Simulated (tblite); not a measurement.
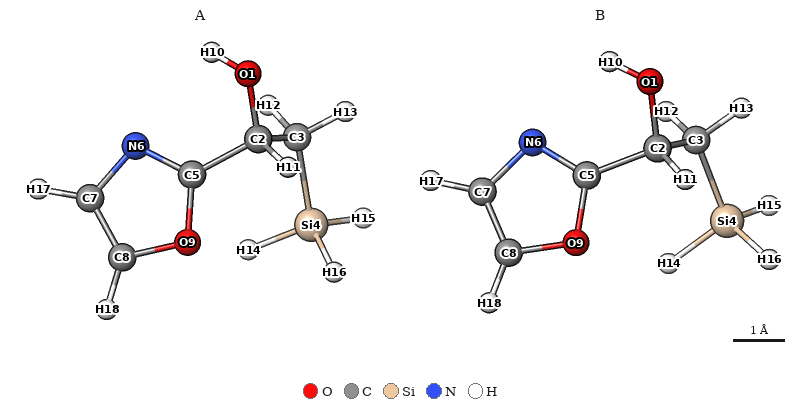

Two geometries of C$_{5}$H$_{9}$NO$_{2}$Si, drawn at one scale. One is the start of a relaxation, the other its converged end. The picture is a ball-and-stick view, seen at a tilt.

All numbers below come from tblite, GFN2-xTB geometry optimisation, gas phase. 

> Which geometry has the lower energy?

Structure A is the relaxed one. H16 moves most after the best rigid fit: 0.75 Å. Largest moves by element: H 0.75 Å, Si 0.33 Å, C 0.32 Å, O 0.25 Å, N 0.14 Å. Some distances before and after: O1–C2 1.448 → 1.404 Å, Si4–H16 1.496 → 1.462 Å, C3–Si4 1.877 → 1.903 Å, C5–O9 1.365 → 1.341 Å. Among the angles between lasting bonds that change: O1–C2–C5 106.1° → 110.8°, C3–C2–C5 113.4° → 108.8°, O1–C2–C3 107.7° → 112.3°. Over 113 geometry steps the energy falls by 0.206 eV.

Time and hardware: the GFN2-xTB geometry optimisation behind this (18 atoms in its input) took 0.56 s on one thread of AMD EPYC 9B45, with a peak memory of 0.18 GiB. The host was shared, so the time is rough.
